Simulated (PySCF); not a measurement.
**Run report: Ar⁺, atomic calculation**

System: Ar⁺, configuration 1s2 2s2 2p6 3s1 3p5 3d1, multiplicity 4.
Method: unrestricted M06, def2-TZVPPD, non-relativistic, point nucleus (PySCF).

## Input file
```python
from pyscf import gto, scf, dft, mp, cc
import basis_set_exchange as bse
mol = gto.M(atom="Ar 0 0 0", charge=1, spin=3, symmetry="D2h",
            basis=gto.basis.parse(bse.get_basis("def2-TZVPPD", elements=["Ar"], fmt="nwchem")))
mf = dft.UKS(mol, xc="M06")
mf.irrep_nelec = {'Ag': (4, 2), 'B1u': (2, 1), 'B2u': (2, 2), 'B3u': (2, 2)}
mf.kernel()
```

The script is an equivalent of what the driver set up; the driver started from orbitals of its own, so the log can be shorter than this script's would be, and it computed the properties (radii, ⟨L²⟩, response) afterwards. It held the occupations shell by shell, which the script's counts by irreducible representation don't always enforce.

## Output (extracts)
```
damping factor = 0
level_shift factor = 0
DIIS = <class 'pyscf.scf.diis.CDIIS'>
diis_start_cycle = 1
diis_space = 10
diis_damp = 0
SCF conv_tol = 1e-09
SCF conv_tol_grad = None
number electrons alpha = 10  beta = 7
XC functionals = M06
    Y. Zhao and D. G. Truhlar.,  Theor. Chem. Acc. 120, 215 (2008)
    Y. Zhao and D. G. Truhlar.,  Theor. Chem. Acc. 120, 215 (2008)
cycle= 1 E= -525.767230202124  delta_E= -0.00822  |g|= 0.0239  |ddm|= 0.152
cycle= 2 E= -525.768184185187  delta_E= -0.000954  |g|= 0.017  |ddm|= 0.149
cycle= 3 E= -525.768812266807  delta_E= -0.000628  |g|= 0.00816  |ddm|= 0.0914
cycle= 4 E= -525.769518955201  delta_E= -0.000707  |g|= 0.00838  |ddm|= 0.127
cycle= 5 E= -525.770048859822  delta_E= -0.00053  |g|= 0.00812  |ddm|= 0.107
cycle= 6 E= -525.770969140164  delta_E= -0.00092  |g|= 0.00459  |ddm|= 0.24
cycle= 7 E= -525.770921989635  delta_E= 4.72e-05  |g|= 0.0165  |ddm|= 0.646
cycle= 8 E= -525.771125210351  delta_E= -0.000203  |g|= 0.0137  |ddm|= 0.0468
cycle= 9 E= -525.771204911333  delta_E= -7.97e-05  |g|= 0.0122  |ddm|= 0.0209
cycle= 10 E= -525.771508628339  delta_E= -0.000304  |g|= 0.00345  |ddm|= 0.146
cycle= 11 E= -525.771529752182  delta_E= -2.11e-05  |g|= 0.00137  |ddm|= 0.0391
cycle= 12 E= -525.771532653328  delta_E= -2.9e-06  |g|= 0.000525  |ddm|= 0.02
cycle= 13 E= -525.771532637103  delta_E= 1.62e-08  |g|= 0.000498  |ddm|= 0.00137
cycle= 14 E= -525.77153265105  delta_E= -1.39e-08  |g|= 0.000368  |ddm|= 0.00238
cycle= 15 E= -525.771532647966  delta_E= 3.08e-09  |g|= 0.000257  |ddm|= 0.000401
cycle= 16 E= -525.771532642372  delta_E= 5.59e-09  |g|= 0.00033  |ddm|= 0.000373
cycle= 17 E= -525.771532656387  delta_E= -1.4e-08  |g|= 0.000291  |ddm|= 0.000229
cycle= 18 E= -525.771532655861  delta_E= 5.26e-10  |g|= 0.000111  |ddm|= 0.000105
cycle= 19 E= -525.771532654821  delta_E= 1.04e-09  |g|= 0.000425  |ddm|= 0.000126
cycle= 20 E= -525.771532655445  delta_E= -6.24e-10  |g|= 0.000388  |ddm|= 2.11e-05
cycle= 21 E= -525.771532655549  delta_E= -1.04e-10  |g|= 0.00031  |ddm|= 3.39e-05
cycle= 22 E= -525.771532656042  delta_E= -4.93e-10  |g|= 2.19e-05  |ddm|= 4.79e-06
converged SCF energy = -525.771532656042  <S^2> = 3.7532003  2S+1 = 4.0015998
```

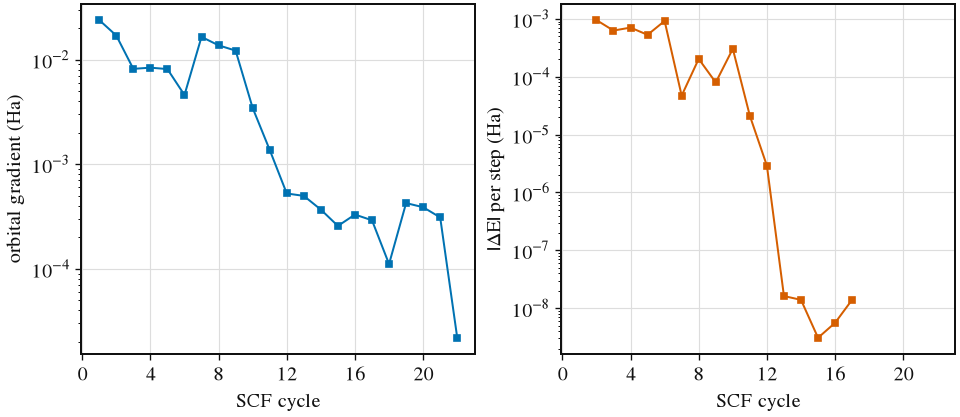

Figure 1. Convergence: orbital gradient and change of the energy from step to step (the smallest changes aren't drawn) against the SCF cycle. The residual falls unevenly and jumps up by a factor of two or more twice on the way down. It goes from 0.024 to 2.2×10⁻⁵ in 22 steps.

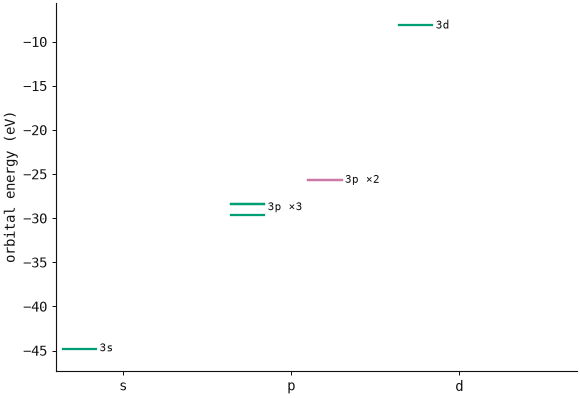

Figure 2. Orbital energies of the mean field, from the top down to −44.8 eV, by angular momentum, α spin at the left of each column and β at the right; ×n counts the orbitals under one label. Empty levels that the record names by l alone aren't drawn. The highest filled orbital is 3d α at −8.15 eV, the lowest empty one s β at −37.4 eV.

## Summary

- outcome: converged
- total energy: −525.771533 hartree
- kinetic energy: 525.045725 hartree
- ⟨S²⟩: 3.753
- ⟨L²⟩: 6.29
- SCF iterations: 22
- hardware: 1 CPU thread, shared host
- CPU time: 9.8 s (integrals apart)

## Remarks

The driver held the occupations shell by shell, and empty s levels lie below the filled 3p. This is not the ground configuration of the species. ⟨L²⟩ departs from that of the intended term, so the determinant mixes terms. Caveats: populations left the configuration by 0.29 electrons.
